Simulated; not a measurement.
**What other settings do to the phonons of Ti2NF2 monolayer**

Aim: a phonon run on Ti2NF2 monolayer at the usual settings, then tests of other inputs against it.

Method: DFT PBE, scalar-relativistic, plane waves, PAW; PAW set soft_1.

## (1) The structure

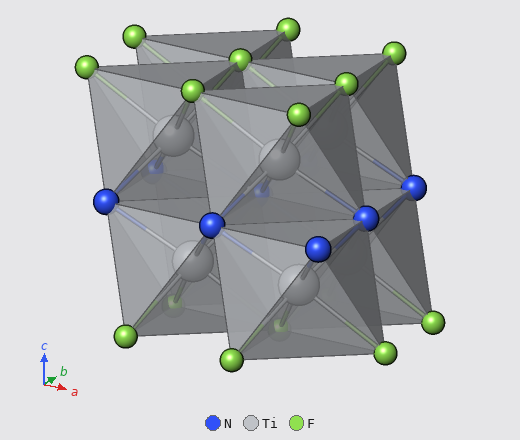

Start, viewed slightly off an axis; nitrogen blue, titanium light grey, fluorine green. 2×2×1 cells are drawn. Some periodic images of atoms are drawn too.

The cell holds 5 atoms: 1 N, 2 Ti and 2 F. Its edges and angles: a = 3.060 Å, b = 3.060 Å, c = 33.200 Å, α = 90.0°, β = 90.0°, γ = 120.0°. Vacuum lies along c.

## (2) Linear response at the zone centre

The cell comes from relaxations at this level that are not shown. The zone centre comes first: it holds the modes that light can see, as far as symmetry allows. No field response is asked, since the mesh shows no gap.

Contents of input.yaml:

```yaml
crystal:
  lattice:
    - [3.060259355, 0.0, 0.0]
    - [-1.5301296775, 2.6502623436, 0.0]
    - [0.0, 0.0, 33.2]
  atoms:
    - { symbol: "N", position: [0.0, 0.0, 0.3012048193] }
    - { symbol: Ti, position: [0.3333333333, 0.6666666667, 0.3333194062] }
    - { symbol: Ti, position: [0.6666666667, 0.3333333333, 0.2690902323] }
    - { symbol: F, position: [0.6666666667, 0.3333333333, 0.3709108709] }
    - { symbol: F, position: [0.3333333333, 0.6666666667, 0.2314987677] }
  periodic: [true, true, false]
kpoints:
  mp_grid: { grid: [18, 18, 1] }
hamiltonian:
  xc: pbe
  pseudopotentials: { kind: paw, paw: { folder: soft_1 } }
scf:
  occupations: { method: methfessel_paxton, width: 0.2 }
output:
  eigenvalues: true
phonons:
  method: dfpt
```

Run with:

```
> dft run input.yaml --threads 4 --pin off --max-ram 16384MiB --backend cpu --events-out ev --progress --plain --runs-dir out
```

Numbers of over 12 decimals in the logs are rounded to 6 here.

Log:

```text
Warning: crystal.symmetry: narrowed to the stabiliser of the run's FFT grids — unitary ops 12 → 6. A phonons.method: dfpt run fills in the rows of the dynamical matrix that it does not solve by its symmetry operations, which is exact only for operations that map its FFT grids onto themselves: filled in by any other, the frequencies could depend on the order in which like atoms are typed, or, by more than the grids' own error, on where the crystal sits among the grids' points. Excluded: 6 operations. The run can therefore solve more perturbations, solve them on more k-points, or both, and cost more. [rest of the remark cut]
Engine: dft, aarch64-unknown-linux-gnu
Pseudopotentials: kind: paw
Pseudopotential: N, paw, valence charge 5, recommended cutoff 420 eV (normal), soft_1/N.paw
Pseudopotential: Ti, paw, valence charge 12, recommended cutoff 420 eV (normal), soft_1/Ti.paw
Pseudopotential: F, paw, valence charge 7, recommended cutoff 420 eV (normal), soft_1/F.paw
Functional definition: PBE
  parameter kappa = 0.804
  parameter beta = 0.066725
  exchange = pbe_x(kappa = kappa, mu = beta*pi^2/3)
  correlation = pbe_c(beta = beta)
Crystal: 5 atoms, lattice volume = 269.268 Å³
Basis set: ecut = 420 eV, 5235 PW (Γ), exchange–correlation on 48×48×450 points (8 copies of the dense FFT grid, shifted against one another)
Bands: 27, of which v1, the nominal top of the filled ones, is band 22 counted from 1 (21 counted from 0)
Symmetry: 12 space group operations
k-points: 91 of 324 (irreducible under 2 space group operations, time reversal used)
Non-local potential: N, projectors of the file, l = 0: 2, l = 1: 2, l = 2: 1
Non-local potential: Ti, projectors of the file, l = 0: 3, l = 1: 2, l = 2: 3, l = 3: 1
Non-local potential: F, projectors of the file, l = 0: 2, l = 1: 2, l = 2: 1
PAW form: soft (Blöchl's): semilocal exchange-correlation on the pseudo side does not see the compensation charge
PAW one-centre angular grid: N, 110 points (default); XC on 64 Gauss nodes
PAW one-centre angular grid: Ti, 590 points (default); XC on 64 Gauss nodes
PAW one-centre angular grid: F, 110 points (default); XC on 64 Gauss nodes
Initial density: superposition of atomic densities (neutral atoms: chi_scale 0, normalization atom)
Initial wavefunctions: pseudopotential atomic-orbital guess
Functional: x = pbe(κ = 0.804, μ = 0.219515), c = pbe(β = 0.066725)
SCF iter   1: F=—  HF=-7011.189530 eV  |F-HF|=—  |Δ(HF+E_count)|=         —  Δρ=6.71e-2  dr2=1.64e1  ethr=3.10e-3  ⟨swp⟩=11.1  Hψ=16992  notcnv=0
preconditioner: auto → LDOS  [metal: Δε(μ)=0.012 eV  Ē_g=9.745 eV  σ=0.200 eV  W_gap=0.05  n_scr=20 (ndim 8)  ℏωp=10.9 eV  f_vac=0.771  D(μ)=1.35/eV (n_scr^D=10)  β→1.0]
SCF iter   2: F=—  HF=-7012.126882 eV  |F-HF|=—  |Δ(HF+E_count)|=   9.37e-1  S|Δr|=    0.00e0  Δρ=9.45e-2  dr2=2.57e1  ethr=3.10e-3  ⟨swp⟩=8.1  Hψ=23973  notcnv=0
automatic band count: the SCF goes on with 32 bands, as 27 were too few: they end inside the smearing window of the response
SCF iter   3: F=—  HF=-7006.984892 eV  |F-HF|=—  |Δ(HF+E_count)|=    5.14e0  S|Δr|=    0.00e0  Δρ=1.54e-2  dr2=3.36e-1  ethr=3.10e-3  ⟨swp⟩=5.3  Hψ=9400  notcnv=0  defer=226
SCF iter   4: F=—  HF=-7006.957009 eV  |F-HF|=—  |Δ(HF+E_count)|=   2.79e-2  S|Δr|=    0.00e0  Δρ=6.00e-3  dr2=1.01e-1  ethr=7.82e-4  ⟨swp⟩=3.3  Hψ=6630  notcnv=0  defer=234
SCF iter   5: F=—  HF=-7006.931875 eV  |F-HF|=—  |Δ(HF+E_count)|=   2.51e-2  S|Δr|=    0.00e0  Δρ=1.81e-3  dr2=1.27e-2  ethr=2.36e-4  ⟨swp⟩=3.2  Hψ=5598  notcnv=0  defer=234
SCF iter   6: F=—  HF=-7006.928736 eV  |F-HF|=—  |Δ(HF+E_count)|=   3.14e-3  S|Δr|=    0.00e0  Δρ=3.79e-4  dr2=3.99e-4  ethr=2.95e-5  ⟨swp⟩=3.5  Hψ=5314  notcnv=0  defer=234
SCF iter   7: F=—  HF=-7006.928740 eV  |F-HF|=—  |Δ(HF+E_count)|=   3.59e-6  S|Δr|=    0.00e0  Δρ=9.39e-5  dr2=1.17e-5  ethr=9.29e-7  ⟨swp⟩=3.3  Hψ=5715  notcnv=0  defer=234
SCF iter   8: F=—  HF=-7006.928748 eV  |F-HF|=—  |Δ(HF+E_count)|=   7.82e-6  S|Δr|=    0.00e0  Δρ=4.60e-5  dr2=7.20e-6  ethr=2.73e-8  ⟨swp⟩=3.9  Hψ=6552  notcnv=0  defer=234
SCF iter   9: F=—  HF=-7006.928748 eV  |F-HF|=—  |Δ(HF+E_count)|=   2.19e-7  S|Δr|=    0.00e0  Δρ=1.32e-5  dr2=5.44e-7  ethr=1.68e-8  ⟨swp⟩=2.4  Hψ=3739  notcnv=0  defer=234
SCF iter  10: F=—  HF=-7006.928738 eV  |F-HF|=—  |Δ(HF+E_count)|=   9.49e-6  S|Δr|=    0.00e0  Δρ=3.51e-6  dr2=1.42e-8  ethr=1.27e-9  ⟨swp⟩=3.1  Hψ=5532  notcnv=0  defer=234
SCF iter  11: F=—  HF=-7006.928738 eV  |F-HF|=—  |Δ(HF+E_count)|=   3.47e-8  S|Δr|=    0.00e0  Δρ=9.98e-7  dr2=1.74e-9  ethr=3.30e-11  ⟨swp⟩=3.8  Hψ=6531  notcnv=0  defer=234
SCF iter  12: F=—  HF=-7006.928738 eV  |F-HF|=—  |Δ(HF+E_count)|=   7.47e-9  S|Δr|=    0.00e0  Δρ=2.23e-7  dr2=9.86e-11  ethr=4.05e-12  ⟨swp⟩=3.0  Hψ=5561  notcnv=0  defer=234
SCF iter  13: F=-7006.928738 eV  HF=-7006.928738 eV  |F-HF|=1.55e-11  |Δ(HF+E_count)|=  3.30e-10  S|Δr|=    0.00e0  Δρ=3.14e-8  dr2=1.12e-12  ethr=1.00e-12  ⟨swp⟩=33.0  Hψ=30775  notcnv=0
SCF 1 converged in 13 iterations: F = -7006.928738 eV  dr2 = 1.12e-12
  greatest PAW one-centre occupation: 0.999 electrons in one spin orbital (limit 2), on the Ti atom at site 2 (counted from 0), in its partial waves of l = 0
DFPT response loops at Γ: preconditioner auto → none (partly filled bands, converged f_vac=0.785); β = 0.50; Broyden in place of MSR1
SCF converged after 13 iterations
Stability not checked: this state was not tested for a lower state beside it, because cold or Methfessel-Paxton smearing, or corrected tetrahedra, fill the levels in a way that the test cannot read (fill_not_monotonic; see scf.lower_state_search)
Free energy (F): -7006.928738 eV
Harris-Foulkes:  -7006.928738 eV  (|F-HF|=1.55e-11)
Internal energy: -7006.927747 eV  (E = F + TS)
E sigma→0 (E₀):  -7006.928491 eV
Entropy (-TS):   -0.000992 eV (-0.198 meV/atom)
Fermi energy:    -4.460136 eV
--- Per-component energies (eV) ---
  E_band       = -1090.524527
  E_kinetic    = 1088.815424
  E_local      = -136119.386359  (includes V_loc(G=0)·N_el)
  E_nonlocal   = 330.951355
  E_hartree    = 67343.726162
  E_xc         = -447.767899
  E_vxc        = -566.616467  (∫ρ·V_xc dr)
  E_paw        = -2621.559601  (= ΣΔE_a)
  E_vpaw       = -511.743006  (= ΣTr[D̂ρ^β])
  E_aug_tail   = 0.002161  (compensation charges beyond the density's cutoff)
  E_ewald      = 63418.291010
  E_smearing   = -0.000992  (= −TS)
  E_closure    = -0.000000  (closes the sum)
  Σ components = -7006.928738   (vs F -7006.928738, Δ=0.00e0)
--- Band table (eV; the first three rows and the last of 91) ---
  k-point 0: bands = [... 18 lower, -9.3329, -9.3329, -5.1296, -5.1296, -4.3434, -3.1304, -3.1304, -3.1255, ... 6 higher]
  k-point 1: bands = [... 18 lower, -9.4241, -9.3602, -5.1840, -5.0774, -4.3460, -3.2164, -3.1323, -3.0605, ... 6 higher]
  k-point 2: bands = [... 18 lower, -9.5704, -9.4325, -5.3426, -4.9280, -4.3352, -3.3040, -3.1130, -3.0844, ... 6 higher]
  k-point 90: bands = [... 18 lower, -10.2862, -9.7800, -5.3898, -4.8018, -3.2720, -2.9586, -2.7942, -2.4624, ... 6 higher]
  ° read free of the cell's end (the report's vacuum.weakly_bound_levels)
--- Phonons (Γ-DFPT): 10 representative perturbations + reference, on 91 of 324 k-points (Σ response iterations 54) ---
  ASR residual: 4.058e-5 → 0.000e0 eV/Å²; symmetrization residual: 5.509e-6 eV/Å²
  The last average, over the group as it would stand without the narrowing to the FFT grids, took up to 1.199e-6 eV/Å² of the zone centre's force constants
  ASR residual per site (eV/Å²): 4.06e-5 6.05e-6 8.72e-6 2.41e-6 1.81e-6
  Γ frequencies (cm⁻¹): 0.00 0.00 0.00 192.35 192.35 262.18 266.51 266.51 284.38 284.38 451.86 499.33 576.68 658.53 658.53
  non-analytic LO–TO correction: not included (Born effective charges unavailable; polar crystals: no LO–TO splitting at Γ)
```

The job ended after 4.6 min (4 threads of Arm Neoverse V1, shared host; peak memory 2.5 GiB).

This run has no spin polarisation, although Ti can carry a moment.

This step gave:

| Quantity | Value |
| --- | --- |
| gap on the k-mesh | 0 eV |
| sum-rule residual before enforcement | 4.06e-5 eV/Å² |
| point group | -3m |
| area per atom | 1.622 Å² |
| highest optical mode at the zone centre (no LO-TO term) | 658.5 cm⁻¹ |
| lowest optical zone-centre mode | 192.3 cm⁻¹ |

Patterns of degenerate modes are one choice out of their space. The modes at Γ (shares of kinetic energy by element, %):

```tsv
mode	frequency (cm⁻¹)	symmetry	N %	Ti %	F %
1	0.0	acoustic	9	65	26
2	0.0	acoustic	9	65	26
3	0.0	acoustic	9	65	26
4	192.3	Eg	0	37	63
5	192.3	Eg	0	37	63
6	262.2	A1g	0	50	50
7	266.5	Eu	3	22	74
8	266.5	Eu	3	22	74
9	284.4	Eg	0	63	37
10	284.4	Eg	0	63	37
11	451.9	A2u	9	18	73
12	499.3	A1g	0	50	50
13	576.7	A2u	82	17	1
14	658.5	Eu	87	13	0
15	658.5	Eu	87	13	0
```

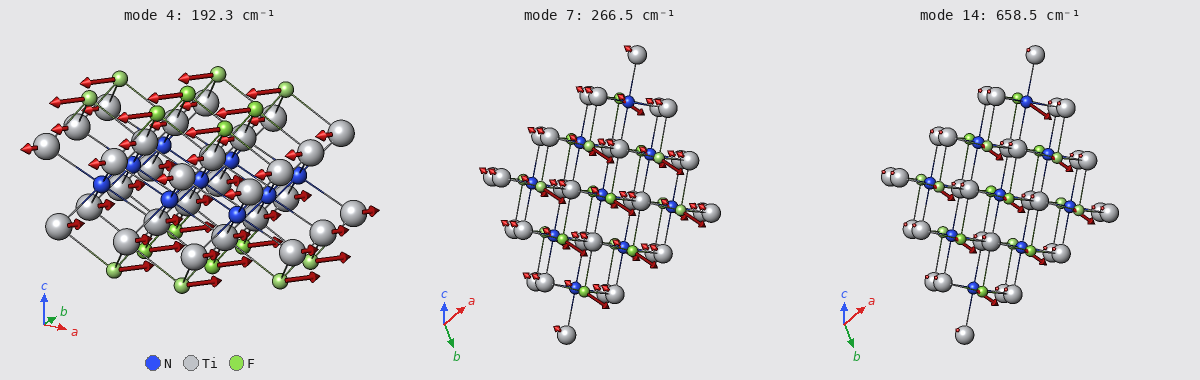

Displacement patterns of modes 4, 7 and 14 at Γ; arrows are exaggerated. 2×2×1 cells are drawn. Some periodic images of atoms are drawn too.

Before it was imposed, the acoustic sum rule was missed by 4.1e-5 eV/Å². Small misses are needed for a sound result but don't prove that mesh and cutoff are converged. The lowest optical mode is real, 192 cm⁻¹.

## (3) Response at finite wavevector

Stability and thermal properties need the whole zone. Linear response on a 4×4×1 q mesh gives force constants as far as a supercell of that size would.

Changes to input.yaml since step 2:

```diff
@@ -13,3 +13,3 @@
 kpoints:
-  mp_grid: { grid: [18, 18, 1] }
+  mp_grid: { grid: [20, 20, 1] }
 hamiltonian:
@@ -23 +23,10 @@
   method: dfpt
+  qmesh: [4, 4, 1]
+  temperatures: { t_max: 1000, t_step: 50 }
+  qpath:
+    path:
+      - [0.0, 0.0, 0.0]
+      - [0.5, 0.0, 0.0]
+      - [0.33333333, 0.33333333, 0.0]
+      - [0.0, 0.0, 0.0]
+    npoints: 10
```

Log:

```text
[...]
Crystal: 5 atoms, lattice volume = 269.268 Å³
Basis set: ecut = 420 eV, 5235 PW (Γ), exchange–correlation on 48×48×450 points (8 copies of the dense FFT grid, shifted against one another)
Bands: 27, of which v1, the nominal top of the filled ones, is band 22 counted from 1 (21 counted from 0)
Symmetry: 12 space group operations
k-points: 44 of 400 (irreducible under 6 space group operations, time reversal used)
[...]
SCF iter   1: F=—  HF=-7011.190757 eV  |F-HF|=—  |Δ(HF+E_count)|=         —  Δρ=6.71e-2  dr2=1.64e1  ethr=3.10e-3  ⟨swp⟩=11.1  Hψ=8263  notcnv=0
[...]
SCF iter  13: F=-7006.930997 eV  HF=-7006.930997 eV  |F-HF|=1.46e-11  |Δ(HF+E_count)|=  3.73e-10  S|Δr|=    0.00e0  Δρ=2.96e-8  dr2=1.75e-12  ethr=1.00e-12  ⟨swp⟩=32.7  Hψ=14856  notcnv=0
SCF 1 converged in 13 iterations: F = -7006.930997 eV  dr2 = 1.75e-12
[...]
phonons: the bands overlap, so this run is a metal and interpolates without the dipole-dipole term. If the crystal is really an insulator or semiconductor, its LO-TO splitting is missing
NSCF: frozen V_eff on 44 k-points
WARN: eigensolver did not converge (k=10): 1 band(s) unlocked after 3 eigensolves, warm-restarted (20 sweeps on the last) at ethr=1.23e-12 eV (storage-precision floor; scheduled 1.00e-12 eV) (lowest unlocked band 31, counted from 0; max residual 1.11e-5 eV among the unlocked bands, 1.11e-5 eV over every band; other slots of this pass that fall short are told together in one closing line; warning suppressed until the next SCF loop or pass starts)
[...]
DFPT response loops at q = (0, 0, 0) (fractional): preconditioner auto → none (partly filled bands, converged f_vac=0.785); β = 0.50; Broyden in place of MSR1
[...]
SCF converged after 13 iterations
[...]
Free energy (F): -7006.930997 eV
[...]
Internal energy: -7006.935175 eV  (E = F + TS)
E sigma→0 (E₀):  -7006.932041 eV
Entropy (-TS):   0.004178 eV (0.836 meV/atom)
Fermi energy:    -4.464251 eV
[...]
--- Band table (eV; the first three rows and the last of 44) ---
  k-point 0: bands = [... 18 lower, -9.3329, -9.3329, -5.1304, -5.1304, -4.3442, -3.1313, -3.1313, -3.1262, ... 6 higher]
  k-point 1: bands = [... 18 lower, -9.4075, -9.3553, -5.1745, -5.0881, -4.3466, -3.2078, -3.1335, -3.0610, ... 6 higher]
  k-point 2: bands = [... 18 lower, -9.5733, -9.4156, -5.3041, -4.9658, -4.3408, -3.2901, -3.1205, -3.0803, ... 6 higher]
  k-point 43: bands = [... 18 lower, -10.4934, -9.7899, -4.7795, -4.3798, -4.2501, -2.8143, -2.7175, -2.6577, ... 6 higher]
  ° read free of the cell's end (the report's vacuum.weakly_bound_levels)
--- Phonons (Γ-DFPT): 10 representative perturbations + reference (Σ response iterations 54) ---
  ASR residual: 5.899e-5 → 0.000e0 eV/Å²; symmetrization residual: 4.806e-6 eV/Å²
[...]
ASR residual per site (eV/Å²): 5.90e-5 1.81e-5 2.68e-5 2.57e-5 2.11e-5
[...]
--- Phonons (arbitrary-q DFPT): 4 irreducible q on the 4×4×1 mesh ---
  q = [0.0000, 0.0000, 0.0000] (star 1, of the zone-centre solve; hermiticity 4.25e-7, symmetrization 5.52e-13, taken by the last average 1.40e-7): -0.00 0.00 0.00 192.38 192.38 265.22 266.52 266.52 287.72 287.72 453.03 501.59 577.67 659.33 659.33
  q = [0.0000, 0.2500, 0.0000] (star 6, 15 solved perturbations on 210 of 400 k-point pairs; hermiticity 2.81e-7, symmetrization 1.27e-10, taken by the last average 1.73e-7): 105.17 126.45 191.95 198.77 224.54 250.69 264.19 266.60 288.56 334.31 414.62 425.37 568.81 650.72 655.80
[...]
q = [0.2500, 0.2500, 0.0000] (star 6, 10 solved perturbations in 3050 linear systems a pass and spin channel, the states on 400 of 400 k-point pairs; hermiticity 2.71e-7, symmetrization 9.47e-11, taken by the last average 1.69e-7): 178.83 187.63 214.29 225.25 240.22 247.24 252.60 260.64 287.41 318.45 375.33 386.23 570.14 631.04 657.93
  sum rule: each row above includes the acoustic sum rule's correction from the zone centre's row sums; it moved no ω² by more than (1.07 cm⁻¹)²
  mesh force constants: q→R imaginary residual 4.66e-18; ASR residual 5.899e-5 → 0.000e0 eV/Å²; symmetrization residual 1.421e-14 eV/Å²
  interpolated dispersion: 31 rows × 15 modes
  density of states and harmonic sums: on the 24×24×1 q-mesh, interpolated from the force constants of a 4×4×1 supercell (no non-analytic term)
  largest difference from the sums on the solved wave vectors: F 4.66e-2 eV, S 6.23e-5 and C_V 1.57e-5 eV/K
  zero-point energy: 0.309297 eV/cell   skipped modes (ω ≤ 0): 3   left out of the sums: 3.47e-4 of the cell's modes: C_V's classical limit lies that fraction below 3 k_B per atom; for a crystal, a wire or a layer, F and S can be off by more, and a phonons.interpolated_qmesh denser along its periods is the remedy for the sampling
```

Elapsed: 37 min, on 4 threads; peak memory 6.1 GiB; 2.4 h of CPU time.

Numbers from this step:

| Quantity | Value |
| --- | --- |
| sum-rule residual before enforcement | 5.90e-5 eV/Å² |
| lowest frequency on the path | 0 cm⁻¹ |
| highest frequency on the path or at a solved wavevector | 661.4 cm⁻¹ |
| mean frequency | 332.7 cm⁻¹ |
| highest optical mode at the zone centre (no LO-TO term) | 659.3 cm⁻¹ |
| lowest optical zone-centre mode | 192.4 cm⁻¹ |
| lowest mode on the q mesh (acoustic modes at Γ apart) | 105.2 cm⁻¹ |
| zero-point energy per atom | 61.86 meV |
| heat capacity at 300 K | 19.89 J/(mol atoms K) |
| vibrational entropy at 300 K | 19.21 J/(mol atoms K) |
| edges of the widest gap between branches, on path and mesh | 501.6, 567.8 cm⁻¹ |

Frequencies (cm⁻¹) solved at each irreducible wavevector; negative means imaginary. Frequencies by wavevector, by row:

```tsv
q in reciprocal lattice units	star	mode 1	mode 2	mode 3	mode 4	mode 13	mode 14	mode 15
0 0 0	1	0	0	0	192.4	577.7	659.3	659.3
0 0.25 0	6	105.2	126.5	191.9	198.8	568.8	650.7	655.8
0 -0.5 0	3	177.8	199.2	199.8	242.3	567.8	634.6	653.4
0.25 0.25 0	6	178.8	187.6	214.3	225.2	570.1	631	657.9
```

Symmetry leaves 4 wavevectors to solve. The lowest mode among them, the acoustic zeros apart, lies at q = (0, 0.25, 0) and is real, 105 cm⁻¹.

(Part 1 of 2 ends here.)

[Logs are printed without paths, hosts, clocks, repeated set-up lines and the standing remarks that a program may print on its own settings, such as how far it seeks lower states.]

[Hosts, paths, dates, database ids (printed as entryN), source tags and the programs' standing remarks are cut or masked in the printed files.]
